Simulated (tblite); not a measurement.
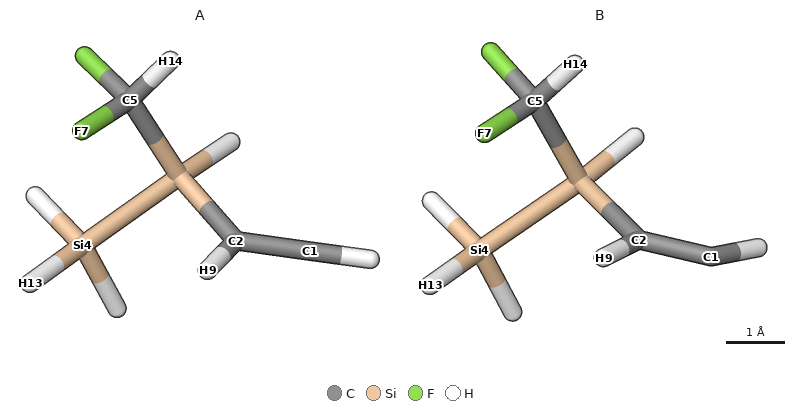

Two geometries of C3H7F2Si2 (multiplicity 2), drawn at one scale. One is the start of a relaxation, the other its converged end. The picture is a stick view, seen at a tilt.

Method: GFN2-xTB geometry optimisation, gas phase (tblite 0.8.0). 

Q: Which of the two is the end point?

A: Structure B is the relaxed one. The atom that moves furthest after the best rigid fit is an H atom (0.39 Å). Largest moves by element: H 0.39 Å, C 0.27 Å, Si 0.18 Å, F 0.15 Å. Some distances before and after: C–Si 1.811 → 1.941 Å, C–Si 1.839 → 1.949 Å, H–Si 1.508 → 1.465 Å, C–C 1.307 → 1.283 Å. Bond angles that change, for instance: C–C–H 179.7° → 137.0°, C–Si–C 113.5° → 101.2°, Si–Si–H 108.2° → 120.1°. The energy falls by 14.4 kcal/mol in 64 geometry steps.

Time and hardware: the GFN2-xTB geometry optimisation behind this (14 atoms in its input) took 0.35 s of wall time on one thread of Arm Neoverse V2, with a peak memory of 0.18 GiB. The host was shared with other jobs.
